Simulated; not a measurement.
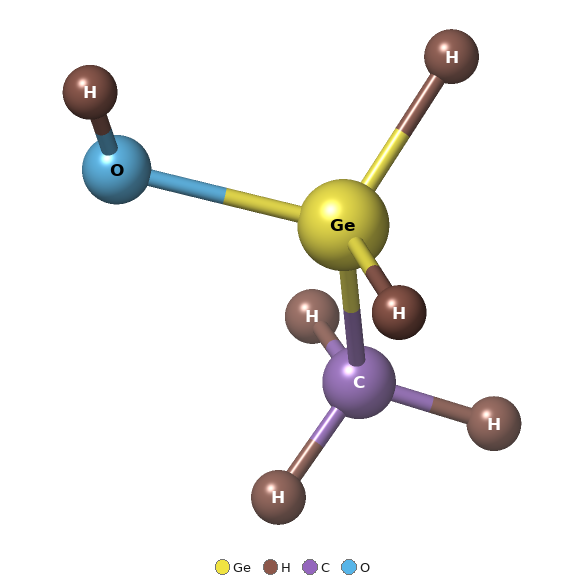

Computed geometry: PBE0-D4/def2-TZVP optimisation. Level of theory: RKS PBE0-D4/def2-TZVPP.

Predict the main results.

The species is CH₆GeO.
- HOMO energy (Kohn–Sham orbital): −8.19 eV
- LUMO energy (Kohn–Sham orbital): 0.50 eV
- HOMO–LUMO gap: 8.70 eV
- dispersion correction: −10.7 kJ/mol

Cost: the PBE0-D4/def2-TZVPP run behind this (9 atoms in its input) took 1.4 s on 4 threads of Arm Neoverse V2. The host was shared with other jobs. The program was a development build.
